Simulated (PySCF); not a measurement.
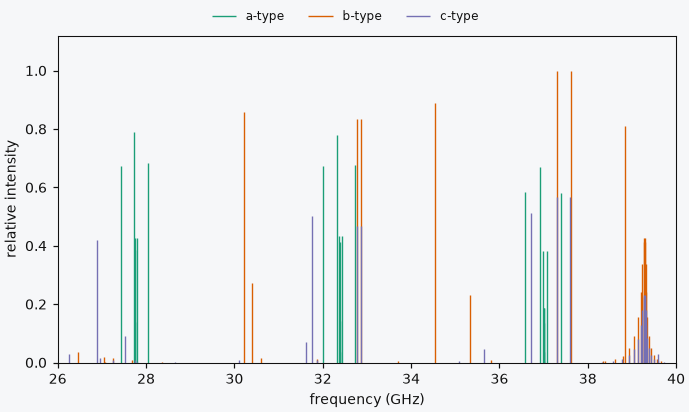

C₃H₈OSi, SMILES CO[SiH]1CC1. Simulated rotational absorption lines between 26 and 40 GHz at 3 K: rigid rotor with the equilibrium constants and dipole of one optimised conformer (PBE0-D3(BJ)/def2-SVP, PySCF 2.14.0), commonest isotopes; no centrifugal distortion, hyperfine structure, internal rotation or nuclear-spin weights; lines within 1 MHz of each other are summed. Lines of different type are drawn apart.

**What are the rotational constants, and what kind of rotor is it?**

Rotational constants A, B, C = 10.17, 2.364, 2.261 GHz; Ray's κ = −0.97, a near-prolate asymmetric top.

**Assign the strongest lines, as J(Ka,Kc).**

| GHz | upper | lower | type | relative intensity |
| --- | --- | --- | --- | --- |
| 37.30 | 3(2,2) | 2(1,1) | b | 1.00 |
| 37.61 | 3(2,1) | 2(1,2) | b | 1.00 |
| 34.55 | 6(1,6) | 5(0,5) | b | 0.89 |
| 30.22 | 5(1,5) | 4(0,4) | b | 0.86 |
| 32.88 | 2(2,0) | 1(1,1) | b | 0.83 |
| 32.77 | 2(2,1) | 1(1,0) | b | 0.83 |

Note: coarse grid, loose stop and no frequency check, small forces are noise and the end may be a saddle.

Time and hardware: the PBE0-D3(BJ)/def2-SVP geometry optimisation behind this (13 atoms in its input) took 23 s on one thread of Arm Neoverse V2, with a peak memory of 0.47 GiB. The host was shared with other jobs, which can slow a run.
